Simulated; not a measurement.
# Molecular dynamics, with input and output: AlH4F (part 1 of 5)

- system: AlH4F
- method: RKS PBE0/def2-SVP

It belongs to a series of runs on one base structure; here: dynamics from the highest image of the converged band. Figures and captions count atoms from 1; the log counts them from 0 in places.

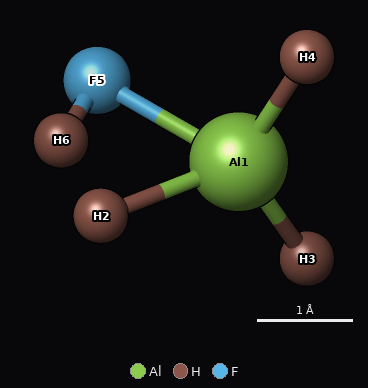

**Figure 1.** The structure as given in the input (ball-and-stick view, seen at a tilt; atoms are numbered from 1 in the order of the input). Sticks mark near contacts. Bond lengths as drawn: Al–F 1.98 Å, Al–H 1.58 to 1.69 Å and F–H 1.03 Å.

**Input file**
```yaml
crystal:
  periodic: [false, false, false]
  atoms:
    - { symbol: Al, position_ang: [0.009166, -0.115377, 0.006102] }
    - { symbol: H, position_ang: [0.016884, 0.078822, 1.684971] }
    - { symbol: H, position_ang: [1.405699, 0.155121, -0.68524] }
    - { symbol: H, position_ang: [-1.408768, 0.088145, -0.664308] }
    - { symbol: F, position_ang: [0.058188, -1.913244, 0.830114] }
    - { symbol: H, position_ang: [0.046633, -1.191969, 1.570359] }
basis:
  gaussian: { orbitals: def2-SVP }
hamiltonian:
  xc: pbe0
md:
  timestep: 0.5
  n_steps: 200
  ensemble: nve
  temperature: 300.0
  initial_velocities: maxwell_boltzmann
  seed: 4330
```

Launch command:
```bash
dft run input.yaml --threads 1 --pin off --max-ram 2048MiB --backend cpu --events-out ev --progress --plain --runs-dir out
```

**Log**
```
Engine: dft, x86_64-unknown-linux-gnu
Functional definition: PBE0
  parameter a = 0.25
  parameter kappa = 0.804
  parameter beta = 0.06672455060314922
  exchange = (1 - a)*pbe_x(kappa = kappa, mu = beta*pi^2/3) + a*exact_x
  correlation = pbe_c(beta = beta)
534 factors; integrals over basis functions are off by at most 3.4e-4 eV
mean field evaluation 1: about -9367.3874 eV, gradient 2.2e1 eV
mean field evaluation 2: about -9366.9245 eV, gradient 3.0e1 eV
mean field evaluation 4: about -9368.2447 eV, gradient 2.3e-1 eV
mean field evaluation 8: about -9368.2439 eV, gradient 3.5e-3 eV
mean field -9368.24386218 eV, -344.2766119112 hartree, gradient 2.5e-5 eV, S^2 0.000000; 0 other end points of the search recorded, 0 dependent functions left out
the calculation of the forces begins
reference -9368.24388891 eV, -344.2766128936 hartree; 13, 13 occupied and 39, 39 virtual orbitals, 534 factors
md step     0: t =     0.00 fs  T =   300.0 K  F+E_penalty+E_count = -9368.24386218 eV  E_kin = 0.155112 eV  conserved = -9368.08875018 eV  (20 SCF iters)
these checks for a lower state are left out or cut short: starts, cluster_reference, orbital_swaps, neighbouring_geometries, increment
534 factors; integrals over basis functions are off by at most 3.4e-4 eV
mean field evaluation 16: about -9368.2424 eV, gradient 2.4e-2 eV
mean field -9368.24244600 eV, -344.2765598677 hartree, gradient 1.3e-5 eV, S^2 0.000000; 0 other end points of the search recorded, 0 dependent functions left out
the calculation of the forces begins
reference -9368.24247273 eV, -344.2765608502 hartree; 13, 13 occupied and 39, 39 virtual orbitals, 534 factors
md step     1: t =     0.50 fs  T =   297.3 K  F+E_penalty+E_count = -9368.24244600 eV  E_kin = 0.153696 eV  conserved = -9368.08875009 eV  (21 SCF iters)
[... from here on the SCF iterations and repeated set-up lines of each step are left out, up to the last step ...]
md step     2: t =     1.00 fs  T =   289.1 K  F+E_penalty+E_count = -9368.23823492 eV  E_kin = 0.149495 eV  conserved = -9368.08874015 eV  (21 SCF iters)
md step     3: t =     1.50 fs  T =   276.0 K  F+E_penalty+E_count = -9368.23140525 eV  E_kin = 0.142684 eV  conserved = -9368.08872081 eV  (21 SCF iters)
md step     4: t =     2.00 fs  T =   258.4 K  F+E_penalty+E_count = -9368.22228274 eV  E_kin = 0.133590 eV  conserved = -9368.08869287 eV  (21 SCF iters)
md step     5: t =     2.50 fs  T =   237.2 K  F+E_penalty+E_count = -9368.21132575 eV  E_kin = 0.122667 eV  conserved = -9368.08865826 eV  (21 SCF iters)
md step     6: t =     3.00 fs  T =   213.7 K  F+E_penalty+E_count = -9368.19909616 eV  E_kin = 0.110477 eV  conserved = -9368.08861922 eV  (21 SCF iters)
md step     7: t =     3.50 fs  T =   188.9 K  F+E_penalty+E_count = -9368.18622269 eV  E_kin = 0.097644 eV  conserved = -9368.08857852 eV  (21 SCF iters)
md step     8: t =     4.00 fs  T =   164.0 K  F+E_penalty+E_count = -9368.17335844 eV  E_kin = 0.084819 eV  conserved = -9368.08853894 eV  (21 SCF iters)
md step     9: t =     4.50 fs  T =   140.5 K  F+E_penalty+E_count = -9368.16113715 eV  E_kin = 0.072634 eV  conserved = -9368.08850307 eV  (19 SCF iters)
md step    10: t =     5.00 fs  T =   119.3 K  F+E_penalty+E_count = -9368.15013222 eV  E_kin = 0.061659 eV  conserved = -9368.08847313 eV  (18 SCF iters)
md step    11: t =     5.50 fs  T =   101.3 K  F+E_penalty+E_count = -9368.14082180 eV  E_kin = 0.052371 eV  conserved = -9368.08845085 eV  (19 SCF iters)
md step    12: t =     6.00 fs  T =    87.3 K  F+E_penalty+E_count = -9368.13356267 eV  E_kin = 0.045126 eV  conserved = -9368.08843706 eV  (19 SCF iters)
md step    13: t =     6.50 fs  T =    77.6 K  F+E_penalty+E_count = -9368.12857542 eV  E_kin = 0.040143 eV  conserved = -9368.08843208 eV  (19 SCF iters)
md step    14: t =     7.00 fs  T =    72.5 K  F+E_penalty+E_count = -9368.12594056 eV  E_kin = 0.037505 eV  conserved = -9368.08843547 eV  (18 SCF iters)
md step    15: t =     7.50 fs  T =    71.9 K  F+E_penalty+E_count = -9368.12560563 eV  E_kin = 0.037159 eV  conserved = -9368.08844618 eV  (19 SCF iters)
md step    16: t =     8.00 fs  T =    75.3 K  F+E_penalty+E_count = -9368.12740177 eV  E_kin = 0.038939 eV  conserved = -9368.08846269 eV  (20 SCF iters)
md step    17: t =     8.50 fs  T =    82.4 K  F+E_penalty+E_count = -9368.13106737 eV  E_kin = 0.042584 eV  conserved = -9368.08848322 eV  (20 SCF iters)
md step    18: t =     9.00 fs  T =    92.4 K  F+E_penalty+E_count = -9368.13627601 eV  E_kin = 0.047770 eV  conserved = -9368.08850594 eV  (21 SCF iters)
md step    19: t =     9.50 fs  T =   104.7 K  F+E_penalty+E_count = -9368.14266528 eV  E_kin = 0.054136 eV  conserved = -9368.08852901 eV  (21 SCF iters)
md step    20: t =    10.00 fs  T =   118.6 K  F+E_penalty+E_count = -9368.14986399 eV  E_kin = 0.061313 eV  conserved = -9368.08855105 eV  (20 SCF iters)
md step    21: t =    10.50 fs  T =   133.3 K  F+E_penalty+E_count = -9368.15751366 eV  E_kin = 0.068943 eV  conserved = -9368.08857105 eV  (21 SCF iters)
md step    22: t =    11.00 fs  T =   148.3 K  F+E_penalty+E_count = -9368.16528334 eV  E_kin = 0.076695 eV  conserved = -9368.08858875 eV  (21 SCF iters)
md step    23: t =    11.50 fs  T =   163.0 K  F+E_penalty+E_count = -9368.17287567 eV  E_kin = 0.084272 eV  conserved = -9368.08860415 eV  (21 SCF iters)
md step    24: t =    12.00 fs  T =   176.8 K  F+E_penalty+E_count = -9368.18002648 eV  E_kin = 0.091409 eV  conserved = -9368.08861764 eV  (21 SCF iters)
md step    25: t =    12.50 fs  T =   189.3 K  F+E_penalty+E_count = -9368.18649978 eV  E_kin = 0.097870 eV  conserved = -9368.08862953 eV  (21 SCF iters)
md step    26: t =    13.00 fs  T =   200.1 K  F+E_penalty+E_count = -9368.19208330 eV  E_kin = 0.103443 eV  conserved = -9368.08864014 eV  (21 SCF iters)
md step    27: t =    13.50 fs  T =   208.8 K  F+E_penalty+E_count = -9368.19658737 eV  E_kin = 0.107938 eV  conserved = -9368.08864901 eV  (21 SCF iters)
md step    28: t =    14.00 fs  T =   215.1 K  F+E_penalty+E_count = -9368.19985203 eV  E_kin = 0.111197 eV  conserved = -9368.08865532 eV  (21 SCF iters)
md step    29: t =    14.50 fs  T =   218.8 K  F+E_penalty+E_count = -9368.20176076 eV  E_kin = 0.113103 eV  conserved = -9368.08865795 eV  (21 SCF iters)
md step    30: t =    15.00 fs  T =   219.7 K  F+E_penalty+E_count = -9368.20225835 eV  E_kin = 0.113603 eV  conserved = -9368.08865584 eV  (21 SCF iters)
md step    31: t =    15.50 fs  T =   218.0 K  F+E_penalty+E_count = -9368.20136702 eV  E_kin = 0.112719 eV  conserved = -9368.08864830 eV  (21 SCF iters)
md step    32: t =    16.00 fs  T =   213.8 K  F+E_penalty+E_count = -9368.19919540 eV  E_kin = 0.110560 eV  conserved = -9368.08863555 eV  (21 SCF iters)
md step    33: t =    16.50 fs  T =   207.6 K  F+E_penalty+E_count = -9368.19593501 eV  E_kin = 0.107316 eV  conserved = -9368.08861858 eV  (21 SCF iters)
md step    34: t =    17.00 fs  T =   199.7 K  F+E_penalty+E_count = -9368.19184365 eV  E_kin = 0.103245 eV  conserved = -9368.08859909 eV  (22 SCF iters)
md step    35: t =    17.50 fs  T =   190.8 K  F+E_penalty+E_count = -9368.18721796 eV  E_kin = 0.098639 eV  conserved = -9368.08857925 eV  (21 SCF iters)
md step    36: t =    18.00 fs  T =   181.4 K  F+E_penalty+E_count = -9368.18236014 eV  E_kin = 0.093799 eV  conserved = -9368.08856108 eV  (21 SCF iters)
md step    37: t =    18.50 fs  T =   172.1 K  F+E_penalty+E_count = -9368.17754705 eV  E_kin = 0.089001 eV  conserved = -9368.08854593 eV  (21 SCF iters)
md step    38: t =    19.00 fs  T =   163.4 K  F+E_penalty+E_count = -9368.17300911 eV  E_kin = 0.084475 eV  conserved = -9368.08853428 eV  (21 SCF iters)
md step    39: t =    19.50 fs  T =   155.5 K  F+E_penalty+E_count = -9368.16892443 eV  E_kin = 0.080399 eV  conserved = -9368.08852554 eV  (22 SCF iters)
md step    40: t =    20.00 fs  T =   148.8 K  F+E_penalty+E_count = -9368.16542957 eV  E_kin = 0.076911 eV  conserved = -9368.08851825 eV  (21 SCF iters)
md step    41: t =    20.50 fs  T =   143.4 K  F+E_penalty+E_count = -9368.16264185 eV  E_kin = 0.074131 eV  conserved = -9368.08851096 eV  (21 SCF iters)
md step    42: t =    21.00 fs  T =   139.6 K  F+E_penalty+E_count = -9368.16068123 eV  E_kin = 0.072178 eV  conserved = -9368.08850312 eV  (21 SCF iters)
md step    43: t =    21.50 fs  T =   137.7 K  F+E_penalty+E_count = -9368.15967706 eV  E_kin = 0.071181 eV  conserved = -9368.08849587 eV  (21 SCF iters)
md step    44: t =    22.00 fs  T =   137.8 K  F+E_penalty+E_count = -9368.15974851 eV  E_kin = 0.071257 eV  conserved = -9368.08849200 eV  (21 SCF iters)
md step    45: t =    22.50 fs  T =   140.2 K  F+E_penalty+E_count = -9368.16095998 eV  E_kin = 0.072465 eV  conserved = -9368.08849487 eV  (21 SCF iters)
md step    46: t =    23.00 fs  T =   144.6 K  F+E_penalty+E_count = -9368.16326871 eV  E_kin = 0.074762 eV  conserved = -9368.08850661 eV  (21 SCF iters)
md step    47: t =    23.50 fs  T =   150.8 K  F+E_penalty+E_count = -9368.16649263 eV  E_kin = 0.077966 eV  conserved = -9368.08852646 eV  (18 SCF iters)
md step    48: t =    24.00 fs  T =   158.2 K  F+E_penalty+E_count = -9368.17032257 eV  E_kin = 0.081772 eV  conserved = -9368.08855057 eV  (19 SCF iters)
md step    49: t =    24.50 fs  T =   166.0 K  F+E_penalty+E_count = -9368.17438276 eV  E_kin = 0.085810 eV  conserved = -9368.08857309 eV  (19 SCF iters)
md step    50: t =    25.00 fs  T =   173.5 K  F+E_penalty+E_count = -9368.17832007 eV  E_kin = 0.089731 eV  conserved = -9368.08858873 eV  (19 SCF iters)
md step    51: t =    25.50 fs  T =   180.4 K  F+E_penalty+E_count = -9368.18188612 eV  E_kin = 0.093291 eV  conserved = -9368.08859487 eV  (19 SCF iters)
md step    52: t =    26.00 fs  T =   186.4 K  F+E_penalty+E_count = -9368.18498006 eV  E_kin = 0.096388 eV  conserved = -9368.08859206 eV  (19 SCF iters)
md step    53: t =    26.50 fs  T =   191.6 K  F+E_penalty+E_count = -9368.18763927 eV  E_kin = 0.099055 eV  conserved = -9368.08858380 eV  (19 SCF iters)
md step    54: t =    27.00 fs  T =   196.1 K  F+E_penalty+E_count = -9368.18998512 eV  E_kin = 0.101410 eV  conserved = -9368.08857493 eV  (19 SCF iters)
md step    55: t =    27.50 fs  T =   200.3 K  F+E_penalty+E_count = -9368.19214782 eV  E_kin = 0.103578 eV  conserved = -9368.08856972 eV  (21 SCF iters)
md step    56: t =    28.00 fs  T =   204.3 K  F+E_penalty+E_count = -9368.19419941 eV  E_kin = 0.105629 eV  conserved = -9368.08857044 eV  (21 SCF iters)
md step    57: t =    28.50 fs  T =   208.0 K  F+E_penalty+E_count = -9368.19611795 eV  E_kin = 0.107541 eV  conserved = -9368.08857669 eV  (21 SCF iters)
md step    58: t =    29.00 fs  T =   211.2 K  F+E_penalty+E_count = -9368.19779421 eV  E_kin = 0.109209 eV  conserved = -9368.08858560 eV  (21 SCF iters)
md step    59: t =    29.50 fs  T =   213.7 K  F+E_penalty+E_count = -9368.19907690 eV  E_kin = 0.110484 eV  conserved = -9368.08859303 eV  (22 SCF iters)
md step    60: t =    30.00 fs  T =   215.2 K  F+E_penalty+E_count = -9368.19983698 eV  E_kin = 0.111242 eV  conserved = -9368.08859547 eV  (21 SCF iters)
md step    61: t =    30.50 fs  T =   215.5 K  F+E_penalty+E_count = -9368.20002219 eV  E_kin = 0.111430 eV  conserved = -9368.08859172 eV  (22 SCF iters)
md step    62: t =    31.00 fs  T =   214.9 K  F+E_penalty+E_count = -9368.19967480 eV  E_kin = 0.111091 eV  conserved = -9368.08858394 eV  (21 SCF iters)
md step    63: t =    31.50 fs  T =   213.4 K  F+E_penalty+E_count = -9368.19890003 eV  E_kin = 0.110324 eV  conserved = -9368.08857638 eV  (21 SCF iters)
md step    64: t =    32.00 fs  T =   211.3 K  F+E_penalty+E_count = -9368.19780089 eV  E_kin = 0.109228 eV  conserved = -9368.08857327 eV  (22 SCF iters)
md step    65: t =    32.50 fs  T =   208.6 K  F+E_penalty+E_count = -9368.19641482 eV  E_kin = 0.107839 eV  conserved = -9368.08857609 eV  (21 SCF iters)
md step    66: t =    33.00 fs  T =   205.2 K  F+E_penalty+E_count = -9368.19469201 eV  E_kin = 0.106110 eV  conserved = -9368.08858242 eV  (22 SCF iters)
md step    67: t =    33.50 fs  T =   201.0 K  F+E_penalty+E_count = -9368.19253303 eV  E_kin = 0.103946 eV  conserved = -9368.08858702 eV  (22 SCF iters)
md step    68: t =    34.00 fs  T =   195.9 K  F+E_penalty+E_count = -9368.18986897 eV  E_kin = 0.101284 eV  conserved = -9368.08858456 eV  (22 SCF iters)
md step    69: t =    34.50 fs  T =   189.9 K  F+E_penalty+E_count = -9368.18674288 eV  E_kin = 0.098171 eV  conserved = -9368.08857234 eV  (21 SCF iters)
md step    70: t =    35.00 fs  T =   183.3 K  F+E_penalty+E_count = -9368.18335066 eV  E_kin = 0.094799 eV  conserved = -9368.08855160 eV  (20 SCF iters)
md step    71: t =    35.50 fs  T =   177.0 K  F+E_penalty+E_count = -9368.18002098 eV  E_kin = 0.091494 eV  conserved = -9368.08852700 eV  (20 SCF iters)
md step    72: t =    36.00 fs  T =   171.4 K  F+E_penalty+E_count = -9368.17714194 eV  E_kin = 0.088637 eV  conserved = -9368.08850472 eV  (21 SCF iters)
md step    73: t =    36.50 fs  T =   167.4 K  F+E_penalty+E_count = -9368.17506308 eV  E_kin = 0.086573 eV  conserved = -9368.08849036 eV  (21 SCF iters)
md step    74: t =    37.00 fs  T =   165.4 K  F+E_penalty+E_count = -9368.17400762 eV  E_kin = 0.085521 eV  conserved = -9368.08848692 eV  (21 SCF iters)
md step    75: t =    37.50 fs  T =   165.4 K  F+E_penalty+E_count = -9368.17402477 eV  E_kin = 0.085531 eV  conserved = -9368.08849398 eV  (21 SCF iters)
md step    76: t =    38.00 fs  T =   167.3 K  F+E_penalty+E_count = -9368.17499675 eV  E_kin = 0.086489 eV  conserved = -9368.08850785 eV  (21 SCF iters)
md step    77: t =    38.50 fs  T =   170.5 K  F+E_penalty+E_count = -9368.17669756 eV  E_kin = 0.088175 eV  conserved = -9368.08852294 eV  (21 SCF iters)
md step    78: t =    39.00 fs  T =   174.7 K  F+E_penalty+E_count = -9368.17888048 eV  E_kin = 0.090346 eV  conserved = -9368.08853417 eV  (21 SCF iters)
md step    79: t =    39.50 fs  T =   179.5 K  F+E_penalty+E_count = -9368.18135762 eV  E_kin = 0.092818 eV  conserved = -9368.08853934 eV  (20 SCF iters)
md step    80: t =    40.00 fs  T =   184.7 K  F+E_penalty+E_count = -9368.18403348 eV  E_kin = 0.095493 eV  conserved = -9368.08854052 eV  (21 SCF iters)
md step    81: t =    40.50 fs  T =   190.2 K  F+E_penalty+E_count = -9368.18687378 eV  E_kin = 0.098331 eV  conserved = -9368.08854301 eV  (20 SCF iters)
md step    82: t =    41.00 fs  T =   195.9 K  F+E_penalty+E_count = -9368.18982600 eV  E_kin = 0.101274 eV  conserved = -9368.08855209 eV  (22 SCF iters)
md step    83: t =    41.50 fs  T =   201.5 K  F+E_penalty+E_count = -9368.19274151 eV  E_kin = 0.104172 eV  conserved = -9368.08856923 eV  (21 SCF iters)
md step    84: t =    42.00 fs  T =   206.5 K  F+E_penalty+E_count = -9368.19535530 eV  E_kin = 0.106765 eV  conserved = -9368.08859047 eV  (21 SCF iters)
md step    85: t =    42.50 fs  T =   210.3 K  F+E_penalty+E_count = -9368.19734798 eV  E_kin = 0.108740 eV  conserved = -9368.08860809 eV  (20 SCF iters)
md step    86: t =    43.00 fs  T =   212.5 K  F+E_penalty+E_count = -9368.19846362 eV  E_kin = 0.109849 eV  conserved = -9368.08861470 eV  (21 SCF iters)
md step    87: t =    43.50 fs  T =   212.8 K  F+E_penalty+E_count = -9368.19862145 eV  E_kin = 0.110014 eV  conserved = -9368.08860718 eV  (21 SCF iters)
md step    88: t =    44.00 fs  T =   211.5 K  F+E_penalty+E_count = -9368.19796169 eV  E_kin = 0.109374 eV  conserved = -9368.08858817 eV  (20 SCF iters)
md step    89: t =    44.50 fs  T =   209.3 K  F+E_penalty+E_count = -9368.19680194 eV  E_kin = 0.108237 eV  conserved = -9368.08856474 eV  (21 SCF iters)
md step    90: t =    45.00 fs  T =   206.9 K  F+E_penalty+E_count = -9368.19552437 eV  E_kin = 0.106979 eV  conserved = -9368.08854527 eV  (20 SCF iters)
md step    91: t =    45.50 fs  T =   204.8 K  F+E_penalty+E_count = -9368.19444261 eV  E_kin = 0.105907 eV  conserved = -9368.08853602 eV  (21 SCF iters)
md step    92: t =    46.00 fs  T =   203.4 K  F+E_penalty+E_count = -9368.19370182 eV  E_kin = 0.105163 eV  conserved = -9368.08853885 eV  (21 SCF iters)
md step    93: t =    46.50 fs  T =   202.5 K  F+E_penalty+E_count = -9368.19324924 eV  E_kin = 0.104699 eV  conserved = -9368.08855050 eV  (21 SCF iters)
md step    94: t =    47.00 fs  T =   201.8 K  F+E_penalty+E_count = -9368.19288457 eV  E_kin = 0.104320 eV  conserved = -9368.08856439 eV  (20 SCF iters)
md step    95: t =    47.50 fs  T =   200.7 K  F+E_penalty+E_count = -9368.19236544 eV  E_kin = 0.103792 eV  conserved = -9368.08857342 eV  (20 SCF iters)
md step    96: t =    48.00 fs  T =   199.1 K  F+E_penalty+E_count = -9368.19151885 eV  E_kin = 0.102945 eV  conserved = -9368.08857393 eV  (21 SCF iters)
md step    97: t =    48.50 fs  T =   196.8 K  F+E_penalty+E_count = -9368.19030057 eV  E_kin = 0.101733 eV  conserved = -9368.08856789 eV  (20 SCF iters)
md step    98: t =    49.00 fs  T =   193.8 K  F+E_penalty+E_count = -9368.18876852 eV  E_kin = 0.100207 eV  conserved = -9368.08856197 eV  (20 SCF iters)
md step    99: t =    49.50 fs  T =   190.4 K  F+E_penalty+E_count = -9368.18698586 eV  E_kin = 0.098423 eV  conserved = -9368.08856324 eV  (21 SCF iters)
md step   100: t =    50.00 fs  T =   186.3 K  F+E_penalty+E_count = -9368.18491828 eV  E_kin = 0.096344 eV  conserved = -9368.08857404 eV  (20 SCF iters)
md step   101: t =    50.50 fs  T =   181.4 K  F+E_penalty+E_count = -9368.18240149 eV  E_kin = 0.093812 eV  conserved = -9368.08858974 eV  (21 SCF iters)
md step   102: t =    51.00 fs  T =   175.2 K  F+E_penalty+E_count = -9368.17921175 eV  E_kin = 0.090611 eV  conserved = -9368.08860110 eV  (20 SCF iters)
md step   103: t =    51.50 fs  T =   167.5 K  F+E_penalty+E_count = -9368.17520364 eV  E_kin = 0.086604 eV  conserved = -9368.08859979 eV  (20 SCF iters)
md step   104: t =    52.00 fs  T =   158.3 K  F+E_penalty+E_count = -9368.17043331 eV  E_kin = 0.081850 eV  conserved = -9368.08858310 eV  (21 SCF iters)
md step   105: t =    52.50 fs  T =   148.2 K  F+E_penalty+E_count = -9368.16519554 eV  E_kin = 0.076640 eV  conserved = -9368.08855525 eV  (20 SCF iters)
md step   106: t =    53.00 fs  T =   138.2 K  F+E_penalty+E_count = -9368.15995429 eV  E_kin = 0.071429 eV  conserved = -9368.08852509 eV  (21 SCF iters)
md step   107: t =    53.50 fs  T =   129.0 K  F+E_penalty+E_count = -9368.15520171 eV  E_kin = 0.066700 eV  conserved = -9368.08850192 eV  (20 SCF iters)
md step   108: t =    54.00 fs  T =   121.5 K  F+E_penalty+E_count = -9368.15131045 eV  E_kin = 0.062819 eV  conserved = -9368.08849161 eV  (21 SCF iters)
md step   109: t =    54.50 fs  T =   115.9 K  F+E_penalty+E_count = -9368.14844105 eV  E_kin = 0.059947 eV  conserved = -9368.08849442 eV  (21 SCF iters)
md step   110: t =    55.00 fs  T =   112.2 K  F+E_penalty+E_count = -9368.14653896 eV  E_kin = 0.058034 eV  conserved = -9368.08850506 eV  (21 SCF iters)
md step   111: t =    55.50 fs  T =   110.1 K  F+E_penalty+E_count = -9368.14541800 eV  E_kin = 0.056902 eV  conserved = -9368.08851555 eV  (21 SCF iters)
md step   112: t =    56.00 fs  T =   109.0 K  F+E_penalty+E_count = -9368.14488782 eV  E_kin = 0.056369 eV  conserved = -9368.08851922 eV  (21 SCF iters)
md step   113: t =    56.50 fs  T =   109.0 K  F+E_penalty+E_count = -9368.14486032 eV  E_kin = 0.056346 eV  conserved = -9368.08851465 eV  (21 SCF iters)
md step   114: t =    57.00 fs  T =   110.0 K  F+E_penalty+E_count = -9368.14537429 eV  E_kin = 0.056867 eV  conserved = -9368.08850702 eV  (20 SCF iters)
```

The PBE0/def2-SVP dynamics run behind this (6 atoms in its input) needed 2.1 min of wall time on one thread of Intel Xeon 6975P-C (Granite Rapids), with a peak memory of 0.1 GiB. The host was shared, so the time is rough. The program was a development build.
